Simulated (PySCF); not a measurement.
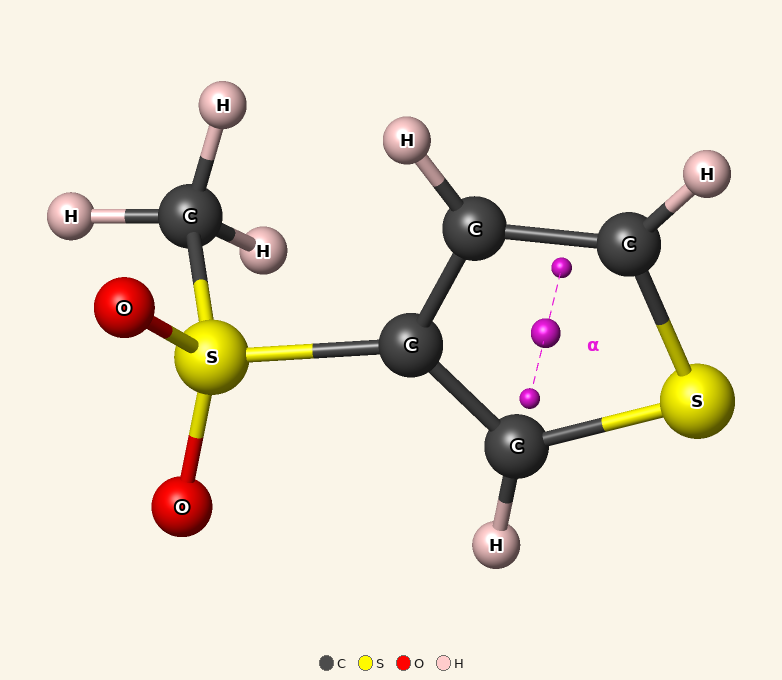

The small points mark where nucleus-independent chemical shifts (NICS) were computed: at the centre of each lettered ring and 1 Å above and below it. Geometry: an end point of a reaction path computed with GFN2-xTB. Method: GIAO PBE0/pcSseg-1 NMR shielding, non-relativistic, gas phase (PySCF 2.14.0).

Give NICS(0), NICS(1) and the out-of-plane component NICS(1)zz for each ring (means of the two sides).

| ring | members | NICS(0) | NICS(1) | NICS(1)zz |
| --- | --- | --- | --- | --- |
| α | C4S | −13.2 | −11.6 | −26.7 |

Values in ppm.

Question. What do the values say about the ring currents?

Answer. Ring α: diatropic, as in an aromatic ring. NICS is one index among several.

The PBE0/pcSseg-1 NMR shielding run behind this (15 atoms in its input) needed 58 s of wall time on one thread of Arm Neoverse N1, with a peak memory of 0.92 GiB. The host was shared with other jobs, which can slow a run.
